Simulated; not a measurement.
AlSiH$_{3}$BrO (charge +1): single-point calculation

The run: single-point calculation of AlSiH$_{3}$BrO, charge +1. Method and program: SVWN5/def2-SVP, RKS.

The geometry is that of the parent species in another charge or spin state. The geometry comes from this level: PBE0-D4/def2-TZVP.

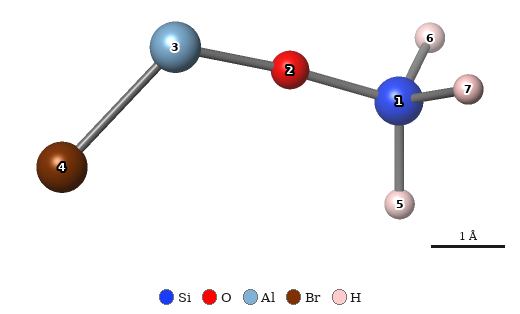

Figure 1. The structure as given in the input (ball-and-stick view, seen at a tilt; atoms are numbered from 1 in the order of the input). Sticks mark near contacts.

### The input
```yaml
crystal:
  periodic: [false, false, false]
  atoms:
    - {symbol: Si, position_ang: [0.219700, 1.113700, 0.067200]}
    - {symbol: O, position_ang: [0.164800, -0.487200, 0.371500]}
    - {symbol: Al, position_ang: [0.042800, -2.146700, 0.568400]}
    - {symbol: Br, position_ang: [-1.082100, -3.376100, -0.980800]}
    - {symbol: H, position_ang: [-0.507900, 1.422900, -1.191000]}
    - {symbol: H, position_ang: [-0.410500, 1.857400, 1.188800]}
    - {symbol: H, position_ang: [1.634400, 1.548000, -0.069500]}
basis:
  gaussian: {orbitals: def2-SVP}
output: {orbitals: {seedname: orbitals}}
hamiltonian: {xc: {name: SVWN5}}
accuracy: high
total_charge: 1
```

Command:
```bash
dft run job.yaml --threads 1 --pin off --max-ram 2610MiB --events-out events.jsonl --progress --plain --runs-dir runs
```

### Output
```
Functional definition: SVWN5
  name "SVWN5"
  exchange = slater_x
  correlation = vwn5_c
1872 factors; integrals over basis functions are off by at most 5.9e-8 eV
mean field evaluation 1: about -86408.8492 eV, gradient 8.9e1 eV
mean field evaluation 2: about -86248.3597 eV, gradient 2.1e2 eV
mean field evaluation 4: about -86421.0936 eV, gradient 3.6e1 eV
mean field evaluation 8: about -86425.0504 eV, gradient 7.5e-1 eV
mean field evaluation 16: about -86425.0477 eV, gradient 1.1e-4 eV
mean field -86425.04769388 eV, -3176.0619217488 hartree, gradient 5.7e-8 eV, S^2 0.000000; 1 other end points of the search recorded, 0 dependent functions left out
reference -86425.04769733 eV, -3176.0619218755 hartree; 36, 36 occupied and 61, 61 virtual orbitals, 1872 factors
Total energy: -86425.04769733 eV, -3176.0619218755 hartree
```

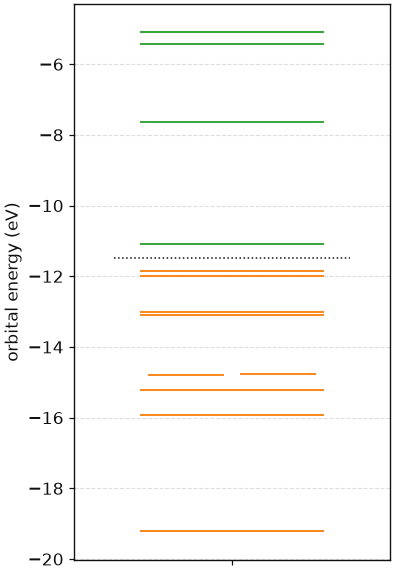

Figure 2. Orbital energies near the frontier; the dotted line parts filled from empty levels, and levels within 0.02 eV of each other stand side by side. Highest filled −11.86 eV, lowest empty −11.09 eV, 0.77 eV apart.

### Results in brief

- outcome: converged
- total energy: −3176.061922 hartree
- basis functions: 97
- SCF solution under orbital rotations: stable
- HOMO: −11.86 eV
- LUMO: −11.09 eV
- hardware: 1 thread of Arm Neoverse V1, 24 GiB of memory available, shared host
- wall time: 5.4 s
- peak memory: 0.2 GiB
